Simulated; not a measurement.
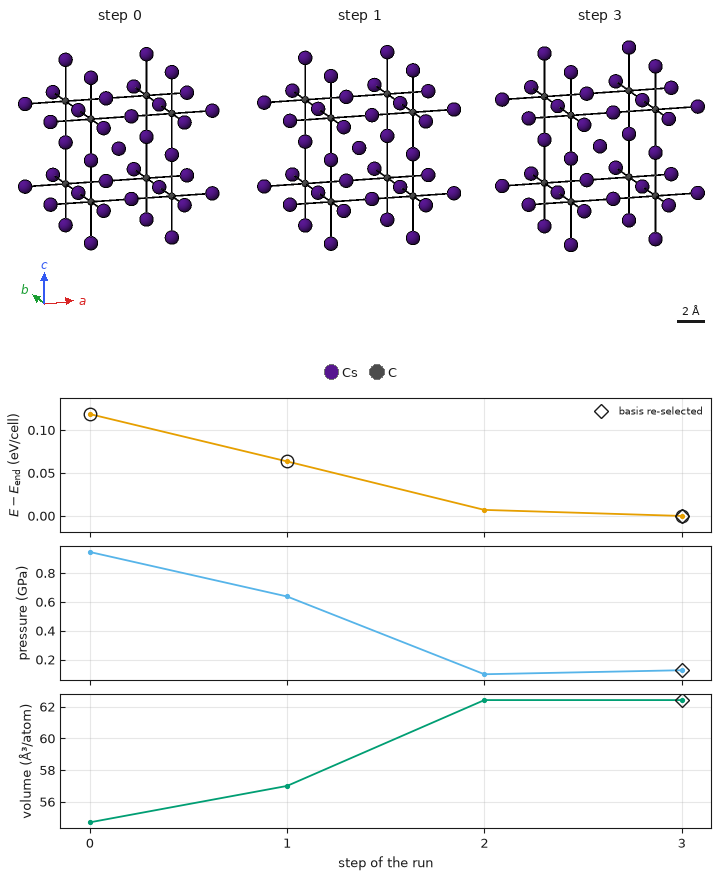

Frames of a relaxation of solid Cs4C (a generated structure, set up in Pm-3m) (coarse preliminary run), marked on the history of the run. A ball-and-stick model of the cell of the calculation, seen slightly off an axis.

The calculation used DFT PBE, scalar-relativistic, plane waves, PAW. (plane-wave cutoff 420 eV; k-point mesh 4 × 4 × 4; occupations gaussian; smearing width 0.1 eV; no spin polarisation; cell and atoms relaxed; force threshold 0.04 eV/Å; at most 70 steps)

What happens along the run?

Answer. The energy falls by 0.119 eV per cell of the calculation in 2 accepted moves (3 points after the start). All forces vanish by symmetry, so only the cell relaxes. The pressure goes from 0.95 to 0.13 GPa. The SCF was repeated once at an unchanged geometry on a basis and grid sized afresh for the cell, which shifted the energy by 7.1 meV per cell of the calculation at most. No atom moves by more than 0.005 Å relative to the cell. The volume changes by +14.1 %, with a = b = c 6.491 → 6.783 Å (+4.5 %). Some distances before and after: C–Cs 3.246 → 3.392 Å. The space group stays Pm-3m (No. 221). Energy changes below include the shifts from bases selected anew. From step 0 to 1: volume +4.2 %, energy −55.2 meV per cell of the calculation. From step 1 to 3: volume +9.5 %, energy −63.5 meV per cell of the calculation.

Timing: the PBE cell relaxation behind this (5 atoms in its input) took 18 s (wall time) on one thread of Arm Neoverse V2, with a peak memory of 0.47 GiB. Command: `dft run input.yaml --threads 1 --pin off --max-ram 2048MiB --backend cpu --events-out ev --progress --plain --runs-dir out`. The host was shared, so the time is rough. The program was a development build.
